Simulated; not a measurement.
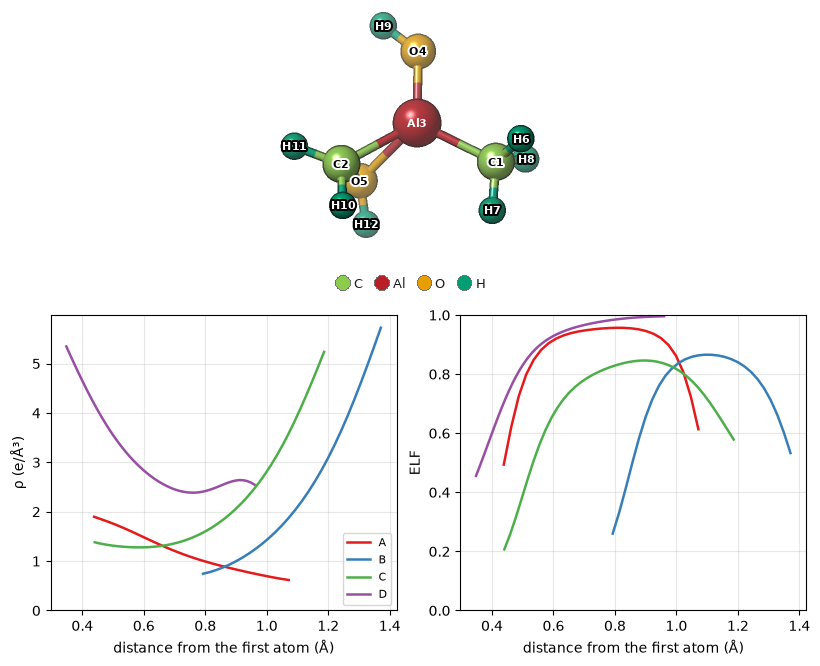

Figure 1: C2H7AlO2. Total electron density and ELF along straight lines between neighbouring atoms. The curves leave out the atomic cores. The structure is drawn too.

Geometry: r2SCAN-D4/def2-SVP.

Level of theory: isolated molecule in a Gaussian basis; Kohn-Sham density functional theory, functional PBE0.

Input file:

```
crystal:
  periodic: [false, false, false]
  atoms:
    - {symbol: C, position_ang: [0.946742, 2.292750, -0.791947]}
    - {symbol: C, position_ang: [-0.065158, -0.223523, -2.815073]}
    - {symbol: Al, position_ang: [0.918942, 0.397123, -1.239525]}
    - {symbol: O, position_ang: [1.847616, -0.649355, -0.249852]}
    - {symbol: O, position_ang: [-0.935628, -0.228091, -1.556019]}
    - {symbol: H, position_ang: [1.930435, 2.744191, -1.008132]}
    - {symbol: H, position_ang: [0.196757, 2.886400, -1.342243]}
    - {symbol: H, position_ang: [0.765482, 2.447830, 0.285725]}
    - {symbol: H, position_ang: [1.986586, -1.587248, -0.398136]}
    - {symbol: H, position_ang: [-0.483390, 0.494142, -3.537072]}
    - {symbol: H, position_ang: [-0.101776, -1.238702, -3.234760]}
    - {symbol: H, position_ang: [-1.714967, 0.336409, -1.655044]}
basis:
  gaussian: {orbitals: def2-TZVPD}
hamiltonian: {xc: {name: PBE0}}
output: {forces: true, orbitals: {seedname: orbitals}}
```

Launched as:

```sh
dft run input.yaml --threads 2 --pin off --max-ram 5220MiB --events-out events.jsonl --progress --plain --runs-dir runs
```

Which curve belongs to which contact (Al–O, C–Al, C–O and O–H)? The first atom named is at distance zero.

Curve A: C–Al (1.95 Å): ρ is about 0.73 e/Å³ halfway; the ELF peaks at about 0.95 between the atoms: a shared but strongly polarised pair. Curve B: Al–O (1.71 Å): the density is about 0.87 e/Å³ at the midpoint; the ELF peaks at about 0.85 in the valence shell of O, 0.6 Å from its nucleus, and is about 0.50 at the midpoint. Curve C: C–O (1.53 Å): ρ is about 1.5 e/Å³ halfway, with its minimum of 1.3 e/Å³ about 0.6 Å from C; the ELF peaks at about 0.85 between the atoms (a shared but strongly polarised pair). Curve D: O–H (0.96 Å): the density is about 3.7 e/Å³ at the midpoint; the ELF climbs to about 1 towards the hydrogen, as it does in any bond to H; an ordinary covalent bond to hydrogen.

Run time: the run behind this (12 atoms in its input) took 5.7 s of wall time on 2 threads of Intel Xeon 6975P-C (Granite Rapids). The host was shared with other jobs. The program was a development build.
